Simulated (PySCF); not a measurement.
**C₃H₄O₃ (ethylene carbonate): density, localisation and related maps**

```json
{"atom": "O", "x (Å)": "2.5500", "y (Å)": "0.5170", "z (Å)": "-0.7344"}
{"atom": "C", "x (Å)": "1.4328", "y (Å)": "0.2885", "z (Å)": "-0.4129"}
{"atom": "O", "x (Å)": "0.8979", "y (Å)": "-0.9431", "z (Å)": "-0.2937"}
{"atom": "C", "x (Å)": "-0.4534", "y (Å)": "-0.8776", "z (Å)": "0.1067"}
{"atom": "C", "x (Å)": "-0.7240", "y (Å)": "0.6312", "z (Å)": "0.2332"}
{"atom": "O", "x (Å)": "0.5098", "y (Å)": "1.2231", "z (Å)": "-0.1109"}
{"atom": "H", "x (Å)": "-0.5776", "y (Å)": "-1.4172", "z (Å)": "1.0576"}
{"atom": "H", "x (Å)": "-1.0816", "y (Å)": "-1.3623", "z (Å)": "-0.6556"}
{"atom": "H", "x (Å)": "-0.9989", "y (Å)": "0.9346", "z (Å)": "1.2545"}
{"atom": "H", "x (Å)": "-1.5027", "y (Å)": "0.9854", "z (Å)": "-0.4589"}
```

Geometry: PBE0-D3(BJ)/def2-SVP.

These are results of CAM-B3LYP/def2-SVPD, SCF density, gas phase in PySCF, not measurements.

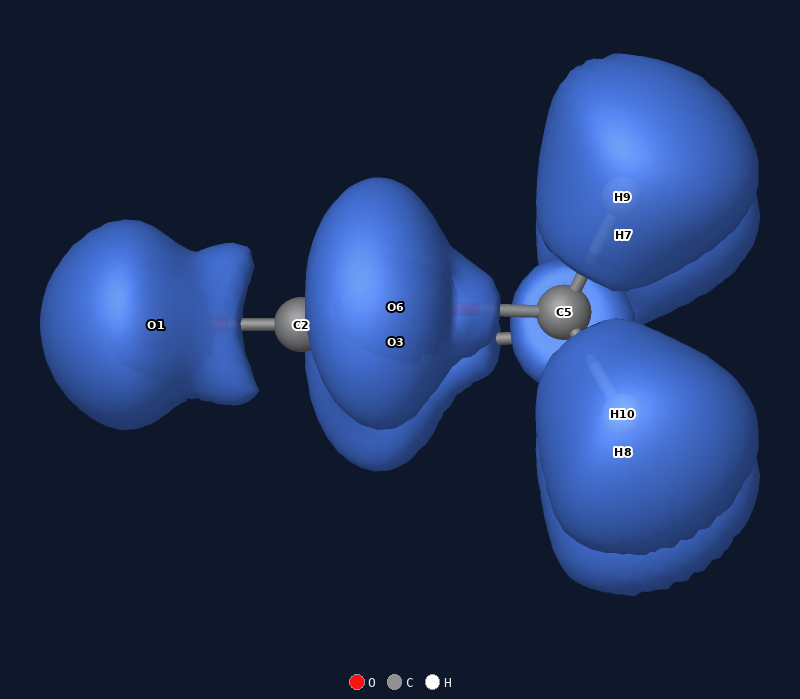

Figure 1. Isosurface of the electron localisation function at 0.75 (blue), seen from one side. Only the valence region is drawn (cores and ρ < 0.01 e/Å³ removed).

### Identify the bonds, lone pairs and shells in this picture.

The surface consists of one region between bonded C–C atoms (shared pairs), four regions around hydrogen nuclei and three regions on O in which the atom's valence shell and bonds are merged.


C–O (1.18 Å): the ELF peaks at about 0.85 between the atoms (a multiple bond). C–C (1.54 Å): the ELF peaks at about 0.95 between the atoms: a covalent bond.

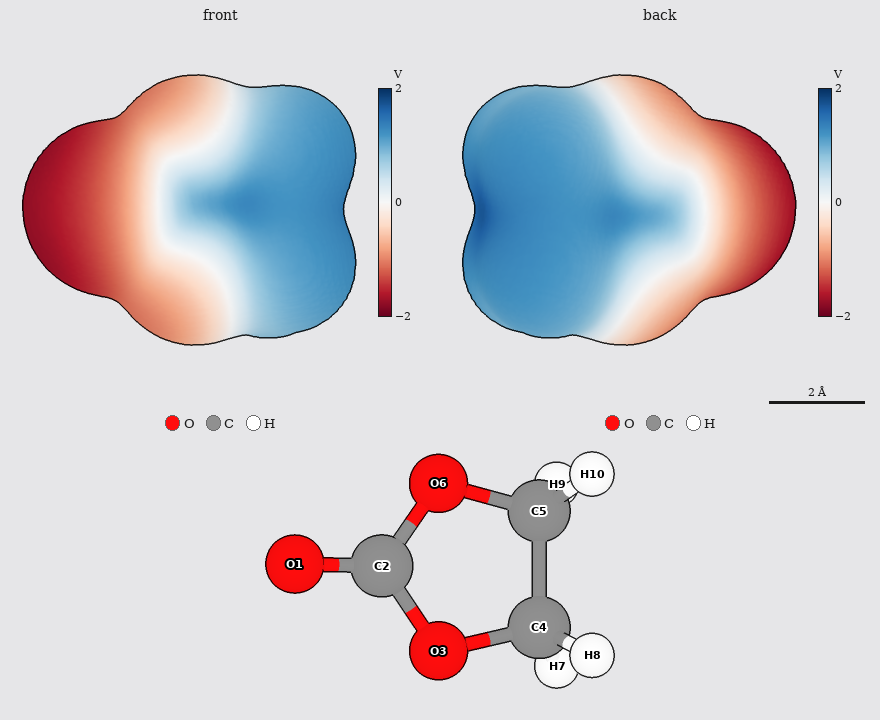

Figure 2. The molecular electrostatic potential painted on the density surface at 0.001 e/bohr³, seen from the front and from behind; the colour scale runs from red (negative) to blue (positive). The bare structure is drawn below in the same view.

### Describe the electrostatic potential map.

The most negative region (about −1.7 V) lies over O1, the most positive (about +1.6 V) over C4 and C5. O1 is a likely acceptor of a hydrogen bond.

### What dipole moment does the calculation give?

Its dipole moment is 5.60 D.

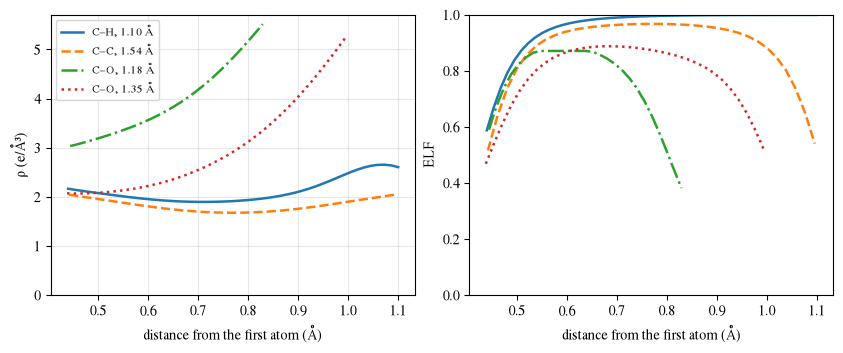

Figure 3. Total electron density and ELF along straight lines between neighbouring atoms. The curves leave out the atomic cores.

### Compare the contacts.

C–H (1.10 Å): the density is about 2 e/Å³ at the midpoint; the ELF climbs to about 1 towards the hydrogen, as it does in any bond to H (a covalent bond by its length).
C–C (1.54 Å): ρ at the midpoint is about 1.7 e/Å³; the ELF peaks at about 0.95 between the atoms (localised, covalent bonding).
C–O (1.18 Å): the density is about 3.5 e/Å³ at the midpoint; the ELF peaks at about 0.85 between the atoms (a multiple bond).
C–O (1.35 Å): ρ at the midpoint is about 2.4 e/Å³, with its minimum of 2.1 e/Å³ about 0.5 Å from C; the ELF peaks at about 0.90 between the atoms: a shared but strongly polarised pair.

Time and hardware: the TDDFT CAM-B3LYP/def2-SVPD run behind this (10 atoms in its input) took 36 s (wall time) on one thread of Arm Neoverse N1, with a peak memory of 0.75 GiB. The host was shared with other jobs.
